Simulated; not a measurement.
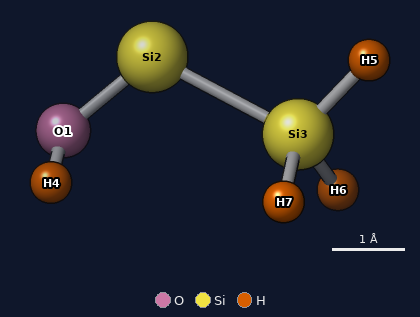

The starting structure (ball-and-stick view, seen at a tilt; atoms are numbered from 1 in the order of the input). Bond lengths as drawn: H–O 0.96 Å, H–Si 1.49 Å, O–Si 1.66 Å and Si–Si 2.34 Å.

Run report: Si2H4O, geometry relaxation (part 1 of 2)

The run: geometry relaxation of Si2H4O. Method and program: PBE0/def2-SVP, RKS.

Figures and captions count atoms from 1; the log counts them from 0 in places.

Input file
```yaml
crystal:
  periodic: [false, false, false]
  atoms:
    - {symbol: O, position_ang: [-0.929000, 0.938400, -1.717100]}
    - {symbol: Si, position_ang: [0.090400, 1.134000, -0.425000]}
    - {symbol: Si, position_ang: [0.314200, -0.774200, 0.917600]}
    - {symbol: H, position_ang: [-1.805900, 0.598400, -1.530300]}
    - {symbol: H, position_ang: [1.190000, -0.426800, 2.069000]}
    - {symbol: H, position_ang: [0.883900, -1.960400, 0.216700]}
    - {symbol: H, position_ang: [-1.030200, -1.148700, 1.437600]}
basis:
  gaussian: {orbitals: def2-SVP}
hamiltonian: {xc: {name: PBE0}}
relax: {}
```

Hardware: 1 thread of Arm Neoverse V1, 24 GiB of memory available, shared host.

Command:
```bash
dft run run.yaml --threads 1 --pin off --max-ram 3480MiB --events-out events.jsonl --progress --plain --runs-dir runs
```

Log
```
The last accepted step is kept in runs//last_step.txt (removed where the run ends without a failure and the disk answers)
Functional definition: PBE0
  name "PBE0"
  parameter a = 0.25
  parameter kappa = 0.804
  parameter beta = 0.06672455060314922
  exchange = (1 - a)*pbe_x(kappa = kappa, mu = beta*pi^2/3) + a*exact_x
  correlation = pbe_c(beta = beta)
709 factors; integrals over basis functions are off by at most 2.8e-4 eV
mean field evaluation 1: about -17846.8026 eV, gradient 4.6e1 eV
mean field evaluation 2: about -17831.3028 eV, gradient 9.7e1 eV
mean field evaluation 4: about -17850.6583 eV, gradient 2.2e0 eV
mean field evaluation 8: about -17850.6751 eV, gradient 1.7e-2 eV
mean field -17850.67511915 eV, -656.0002110067 hartree, gradient 2.0e-5 eV, S^2 0.000000; 0 other end points of the search recorded, 0 dependent functions left out
the calculation of the forces begins
reference -17850.67514384 eV, -656.0002119139 hartree; 20, 20 occupied and 50, 50 virtual orbitals, 709 factors
relax step   1: F+E_penalty+E_count = -17850.67511915 eV  Δ(F+E_penalty+E_count) = +0.000e0 eV  max|allowed force component| = 1.736e0 eV/Å  Δτ_max = 0.0000 Å  (24 SCF iters, accepted)
these checks for a lower state are left out or cut short: starts, cluster_reference, orbital_swaps, neighbouring_geometries, increment
709 factors; integrals over basis functions are off by at most 3.6e-4 eV
mean field evaluation 16: about -17850.6184 eV, gradient 1.1e1 eV
mean field -17851.00674769 eV, -656.0123981308 hartree, gradient 8.4e-6 eV, S^2 0.000000; 0 other end points of the search recorded, 0 dependent functions left out
[... from here on the field's lines of each further geometry are left out, up to the last ...]
relax step   2: F+E_penalty+E_count = -17851.00674769 eV  Δ(F+E_penalty+E_count) = -3.316e-1 eV  max|allowed force component| = 1.202e0 eV/Å  Δτ_max = 0.1944 Å  (28 SCF iters, accepted)
relax step   3: F+E_penalty+E_count = -17850.92479384 eV  Δ(F+E_penalty+E_count) = +8.195e-2 eV  max|allowed force component| = 3.175e0 eV/Å  Δτ_max = 0.1930 Å  (28 SCF iters, rejected (line search))
relax step   4: F+E_penalty+E_count = -17851.11344436 eV  Δ(F+E_penalty+E_count) = -1.067e-1 eV  max|allowed force component| = 5.649e-1 eV/Å  Δτ_max = 0.0965 Å  (27 SCF iters, accepted)
relax step   5: F+E_penalty+E_count = -17851.16658831 eV  Δ(F+E_penalty+E_count) = -5.314e-2 eV  max|allowed force component| = 1.434e-1 eV/Å  Δτ_max = 0.1000 Å  (27 SCF iters, accepted)
relax step   6: F+E_penalty+E_count = -17851.16954686 eV  Δ(F+E_penalty+E_count) = -2.959e-3 eV  max|allowed force component| = 9.609e-2 eV/Å  Δτ_max = 0.0245 Å  (24 SCF iters, accepted)
relax step   7: F+E_penalty+E_count = -17851.17450415 eV  Δ(F+E_penalty+E_count) = -4.957e-3 eV  max|allowed force component| = 4.666e-2 eV/Å  Δτ_max = 0.0420 Å  (23 SCF iters, accepted)
relax step   8: F+E_penalty+E_count = -17851.17793133 eV  Δ(F+E_penalty+E_count) = -3.427e-3 eV  max|allowed force component| = 5.313e-2 eV/Å  Δτ_max = 0.0587 Å  (24 SCF iters, accepted)
relax step   9: F+E_penalty+E_count = -17851.17924867 eV  Δ(F+E_penalty+E_count) = -1.317e-3 eV  max|allowed force component| = 3.153e-1 eV/Å  Δτ_max = 0.1292 Å  (27 SCF iters, accepted)
relax step  10: F+E_penalty+E_count = -17851.18181096 eV  Δ(F+E_penalty+E_count) = -2.562e-3 eV  max|allowed force component| = 5.383e-2 eV/Å  Δτ_max = 0.0600 Å  (24 SCF iters, accepted)
relax step  11: F+E_penalty+E_count = -17851.18304695 eV  Δ(F+E_penalty+E_count) = -1.236e-3 eV  max|allowed force component| = 1.713e-2 eV/Å  Δτ_max = 0.0266 Å  (23 SCF iters, accepted)
relax step  12: F+E_penalty+E_count = -17851.18325217 eV  Δ(F+E_penalty+E_count) = -2.052e-4 eV  max|allowed force component| = 9.741e-3 eV/Å  Δτ_max = 0.0164 Å  (24 SCF iters, accepted)
relax step  13: F+E_penalty+E_count = -17851.18328514 eV  Δ(F+E_penalty+E_count) = -3.297e-5 eV  max|allowed force component| = 1.023e-1 eV/Å  Δτ_max = 0.0673 Å  (24 SCF iters, accepted)
relax step  14: F+E_penalty+E_count = -17851.18351449 eV  Δ(F+E_penalty+E_count) = -2.293e-4 eV  max|allowed force component| = 2.125e-2 eV/Å  Δτ_max = 0.0242 Å  (24 SCF iters, accepted)
relax step  15: F+E_penalty+E_count = -17851.18356816 eV  Δ(F+E_penalty+E_count) = -5.367e-5 eV  max|allowed force component| = 2.168e-2 eV/Å  Δτ_max = 0.0098 Å  (24 SCF iters, accepted)
relax step  16: F+E_penalty+E_count = -17851.18339031 eV  Δ(F+E_penalty+E_count) = +1.778e-4 eV  max|allowed force component| = 7.638e-2 eV/Å  Δτ_max = 0.0492 Å  (23 SCF iters, rejected (line search))
relax step  17: F+E_penalty+E_count = -17851.18364681 eV  Δ(F+E_penalty+E_count) = -7.865e-5 eV  max|allowed force component| = 3.264e-2 eV/Å  Δτ_max = 0.0245 Å  (24 SCF iters, accepted)
relax step  18: F+E_penalty+E_count = -17851.18367907 eV  Δ(F+E_penalty+E_count) = -3.226e-5 eV  max|allowed force component| = 3.171e-2 eV/Å  Δτ_max = 0.0161 Å  (23 SCF iters, accepted)
relax step  19: F+E_penalty+E_count = -17851.18370322 eV  Δ(F+E_penalty+E_count) = -2.415e-5 eV  max|allowed force component| = 2.806e-2 eV/Å  Δτ_max = 0.0027 Å  (21 SCF iters, accepted)
relax step  20: F+E_penalty+E_count = -17851.18374864 eV  Δ(F+E_penalty+E_count) = -4.542e-5 eV  max|allowed force component| = 3.952e-3 eV/Å  Δτ_max = 0.0064 Å  (22 SCF iters, accepted)
relax step  21: F+E_penalty+E_count = -17851.18377366 eV  Δ(F+E_penalty+E_count) = -2.502e-5 eV  max|allowed force component| = 1.527e-2 eV/Å  Δτ_max = 0.0147 Å  (23 SCF iters, accepted)
relax step  22: F+E_penalty+E_count = -17851.18378260 eV  Δ(F+E_penalty+E_count) = -8.943e-6 eV  max|allowed force component| = 2.475e-2 eV/Å  Δτ_max = 0.0144 Å  (23 SCF iters, accepted)
relax step  23: F+E_penalty+E_count = -17851.18378671 eV  Δ(F+E_penalty+E_count) = -4.105e-6 eV  max|allowed force component| = 2.606e-2 eV/Å  Δτ_max = 0.0014 Å  (18 SCF iters, accepted)
relax step  24: F+E_penalty+E_count = -17851.18379486 eV  Δ(F+E_penalty+E_count) = -8.156e-6 eV  max|allowed force component| = 2.213e-2 eV/Å  Δτ_max = 0.0024 Å  (18 SCF iters, accepted)
relax step  25: F+E_penalty+E_count = -17851.18380336 eV  Δ(F+E_penalty+E_count) = -8.499e-6 eV  max|allowed force component| = 2.108e-2 eV/Å  Δτ_max = 0.0100 Å  (24 SCF iters, accepted)
relax step  26: F+E_penalty+E_count = -17851.18381392 eV  Δ(F+E_penalty+E_count) = -1.056e-5 eV  max|allowed force component| = 1.961e-2 eV/Å  Δτ_max = 0.0113 Å  (24 SCF iters, accepted)
relax step  27: F+E_penalty+E_count = -17851.18381906 eV  Δ(F+E_penalty+E_count) = -5.144e-6 eV  max|allowed force component| = 1.758e-2 eV/Å  Δτ_max = 0.0045 Å  (22 SCF iters, accepted)
relax step  28: F+E_penalty+E_count = -17851.18382462 eV  Δ(F+E_penalty+E_count) = -5.560e-6 eV  max|allowed force component| = 1.208e-2 eV/Å  Δτ_max = 0.0062 Å  (21 SCF iters, accepted)
the calculation of the forces begins
reference -17851.18385241 eV, -656.0189066089 hartree; 20, 20 occupied and 50, 50 virtual orbitals, 709 factors
relax step  29: F+E_penalty+E_count = -17851.18382762 eV  Δ(F+E_penalty+E_count) = -2.996e-6 eV  max|allowed force component| = 7.054e-3 eV/Å  Δτ_max = 0.0039 Å  (22 SCF iters, accepted)
```

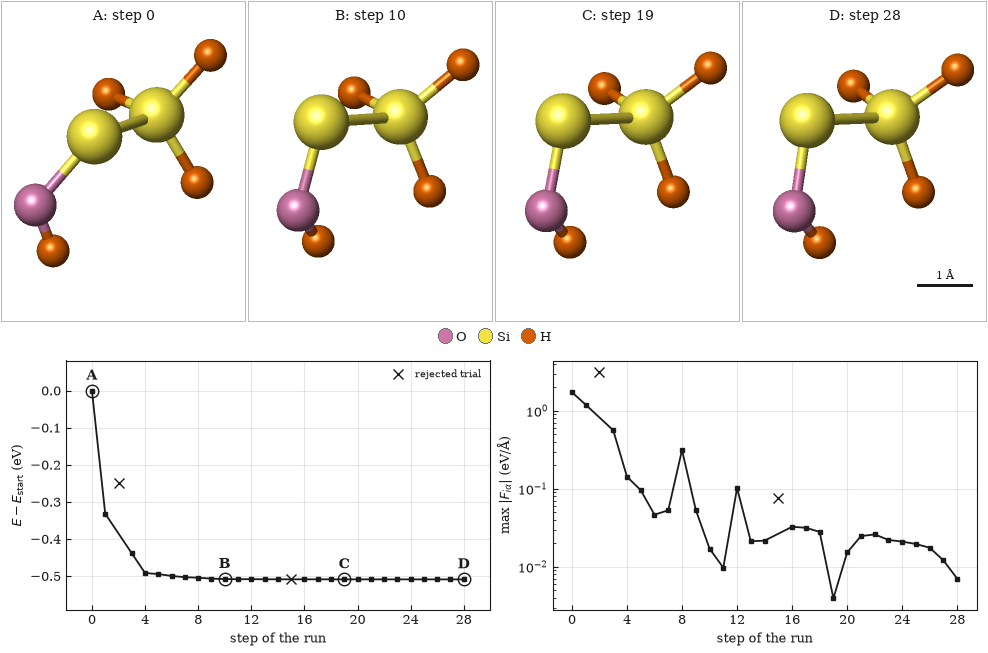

Frames of the relaxation (ball-and-stick view, seen at a tilt) above the curves, on which the letters mark them (the first geometry is step 0 here and step 1 in the log).

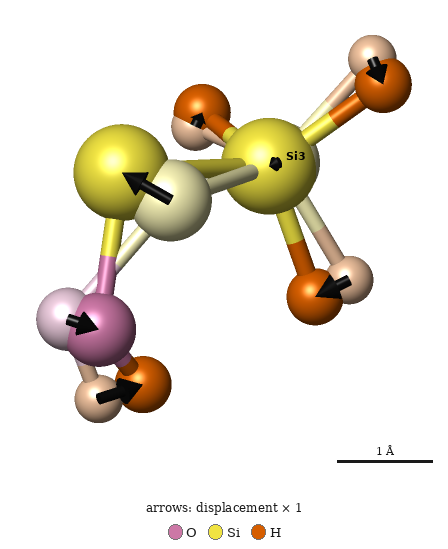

Start (faint) and end (solid) with the displacements as black arrows, at true length (ball-and-stick view, seen at a tilt). The two geometries are laid on each other by the best rigid fit. The atom that moves furthest after the best rigid fit is Si2 (0.60 Å). By element the largest moves are Si 0.60 Å, H 0.54 Å, O 0.35 Å. Among the contacts that change: Si2–Si3 2.344 → 2.453 Å, Si3–H7 1.489 → 1.506 Å, O1–Si2 1.657 → 1.672 Å, Si3–H5 1.488 → 1.500 Å. Among the angles that change: O1–Si2–Si3 114.2° → 98.0°, Si2–Si3–H5 108.0° → 113.1°, Si2–Si3–H6 114.5° → 109.5°. After 28 geometry steps the energy has fallen by 0.509 eV. The largest force component goes from 1.7 to 0.0071 eV/Å. The line search rejected the trial steps at points 2, 15 (counted from 0) and went back. (Atoms are counted from 1 in the order of the input.)

```
709 factors; integrals over basis functions are off by at most 3.4e-4 eV
mean field -17851.18382762 eV, -656.0189056980 hartree, gradient 1.0e-5 eV, S^2 0.000000; 1 other end points of the search recorded, 0 dependent functions left out
the calculation of the forces begins
reference -17851.18385241 eV, -656.0189066089 hartree; 20, 20 occupied and 50, 50 virtual orbitals, 709 factors
Total energy: -17851.18385241 eV, -656.0189066089 hartree
Atom 0 at    -1.120416     1.038656    -1.399339 Å, force     0.007054     0.000441     0.002748 eV/Å
Atom 1 at     0.454615     1.093546    -0.841949 Å, force    -0.005597     0.000052    -0.001525 eV/Å
Atom 2 at     0.302981    -0.726729     0.795480 Å, force     0.003424    -0.002875     0.000011 eV/Å
Atom 3 at    -1.750314     0.413448    -1.021314 Å, force    -0.001955    -0.000786    -0.000284 eV/Å
Atom 4 at     0.898823    -0.373131     2.125589 Å, force    -0.000970    -0.000173    -0.002376 eV/Å
Atom 5 at     1.049262    -1.926204     0.283345 Å, force    -0.002376     0.002869     0.001964 eV/Å
Atom 6 at    -1.121551    -1.158886     1.026688 Å, force     0.000420     0.000472    -0.000538 eV/Å
Dipole moment:    -0.180391    -0.117409     0.065151 e Å
```

Trajectory as extended XYZ (Å, eV, eV/Å), 29 frames, from step=1 to step=29
```
7
Properties=species:S:1:pos:R:3:forces:R:3 step=1 energy=-17850.67512
O    -0.9290    0.9384   -1.7171   -0.4484  -0.0438   0.2472
Si    0.0904    1.1340   -0.4250    1.2998   1.7355  -0.3083
Si    0.3142   -0.7742    0.9176   -0.5129  -0.7815   0.1091
H    -1.8059    0.5984   -1.5303   -0.3179  -0.6147  -0.3325
H     1.1900   -0.4268    2.0690    0.0937   0.0952   0.0867
H     0.8839   -1.9604    0.2167    0.0882  -0.1558  -0.0635
H    -1.0302   -1.1487    1.4376   -0.2025  -0.2350   0.2612
7
Properties=species:S:1:pos:R:3:forces:R:3 step=2 energy=-17851.00675
O    -0.9503    0.9900   -1.6673   -1.1795  -0.4563   0.8429
Si    0.2095    1.2760   -0.4835    0.1637  -0.0195  -0.4629
Si    0.2507   -0.7681    0.8758   -0.0922   0.1429   0.1940
H    -1.7427    0.4335   -1.4513    1.2020   0.4148  -0.4823
H     1.1519   -0.4178    2.0228   -0.0004  -0.0509   0.0396
H     0.8571   -1.9648    0.2052   -0.0268   0.0252  -0.1138
H    -1.0629   -1.1881    1.4667   -0.0668  -0.0562  -0.0174
7
Properties=species:S:1:pos:R:3:forces:R:3 step=3 energy=-17850.92479 accepted=F
O    -1.0517    1.1397   -1.5996   -1.3960  -3.1750   1.1866
Si    0.2697    1.2631   -0.5356   -0.3106   0.2183  -0.4987
Si    0.2403   -0.7586    0.8775   -0.0680   0.0795   0.0409
H    -1.6427    0.2749   -1.4658    1.8376   2.8967  -0.5750
H     1.1473   -0.4269    2.0276   -0.0134  -0.0169  -0.0252
H     0.8286   -1.9595    0.1954   -0.0125   0.0026  -0.0628
H    -1.0781   -1.1719    1.4690   -0.0372  -0.0052  -0.0658
7
Properties=species:S:1:pos:R:3:forces:R:3 step=4 energy=-17851.11344
O    -0.9999    1.0164   -1.6148   -0.4602  -0.3106   0.5649
Si    0.2704    1.2624   -0.5457    0.0603  -0.0137  -0.3040
Si    0.2418   -0.7446    0.8766   -0.0182   0.1185   0.1311
H    -1.6953    0.3652   -1.4021    0.5134   0.2406  -0.2807
H     1.1306   -0.4307    2.0458   -0.0322  -0.0426  -0.0016
H     0.8514   -1.9275    0.1804   -0.0203   0.0218  -0.0693
H    -1.0855   -1.1806    1.4283   -0.0429  -0.0140  -0.0404
7
Properties=species:S:1:pos:R:3:forces:R:3 step=5 energy=-17851.16659
O    -1.0523    1.0262   -1.5302    0.1003  -0.0397   0.1434
Si    0.3291    1.2396   -0.6067   -0.0689   0.0460  -0.1217
Si    0.2467   -0.7128    0.8769    0.0079  -0.0029   0.0174
H    -1.6581    0.2949   -1.3658   -0.0049  -0.0182   0.0043
H     1.1093   -0.4556    2.0758   -0.0232  -0.0158   0.0155
H     0.8498   -1.8877    0.1564   -0.0179   0.0062  -0.0147
H    -1.1111   -1.1438    1.3621    0.0068   0.0244  -0.0444
7
Properties=species:S:1:pos:R:3:forces:R:3 step=6 energy=-17851.16955
O    -1.0562    1.0225   -1.5206    0.0764  -0.0188   0.0961
Si    0.3384    1.2329   -0.6201   -0.0253   0.0504  -0.0867
Si    0.2509   -0.7111    0.8732    0.0237  -0.0015   0.0026
H    -1.6638    0.2961   -1.3443   -0.0260  -0.0398   0.0125
H     1.0987   -0.4545    2.0829   -0.0230  -0.0177   0.0139
H     0.8596   -1.8874    0.1588   -0.0193   0.0120  -0.0060
H    -1.1141   -1.1377    1.3385   -0.0065   0.0153  -0.0325
```

The run behind this (7 atoms in its input) needed 54 s on one thread of Arm Neoverse V1. The machine was shared with other jobs. The program was a development build.
